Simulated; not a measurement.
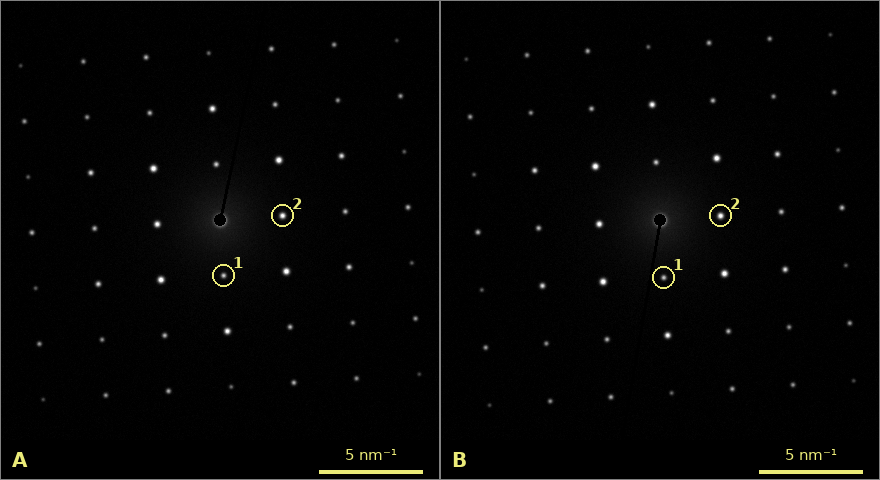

Kinematic electron diffraction patterns (300 kV, B = 0.5 Å², same scale) along [100] of the run's own cell, for the start and the end of one relaxation of YP with DFT PBE, scalar-relativistic, plane waves, PAW. k mesh 10×10×10. The start is a generated model structure, and the relaxation ends in the nearest stationary point of its symmetry, not necessarily the ground state. Spot 1 is 0 0 -1 and spot 2 is 0 1 0 in both.

Start structure:

```
Y P
1.0
     3.78334    0.00000    0.00000
    -1.89167    3.27647    0.00000
     0.00000    0.00000    3.69236
Y P
1 1
Direct
  0.00000 0.00000 0.00000
  0.66667 0.33333 0.50000
```

> Which pattern belongs to the start structure, and which to the relaxed one?

A is the start: its cell gives d(1) = 3.692 Å, d(2) = 3.276 Å and an angle of 90.0°. B is the relaxed structure, with d(1) = 3.561 Å (-3.6 %), d(2) = 3.385 Å (+3.3 %) and 90.0°.

> What did the relaxation do to the structure and the energy?

The volume changed by +2.9 % to 23.55 Å³ an atom; the fractional coordinates hardly changed; the space group stayed P-6m2 (No. 187); the free energy fell by 39 meV an atom. Relaxed cell: a = 3.908 Å, b = 3.908 Å, c = 3.561 Å, α = 90.00°, β = 90.00°, γ = 120.00°.

Time and hardware: the PBE cell relaxation behind this (2 atoms in its input) took 15 s (wall time) on 2 threads of Arm Neoverse V2, with a peak memory of 0.37 GiB. Launch command: `dft run input.yaml --threads 2 --pin off --max-ram 2662MiB --backend cpu --events-out ev --progress --plain --runs-dir out`. The host was shared, and the program was a development build.
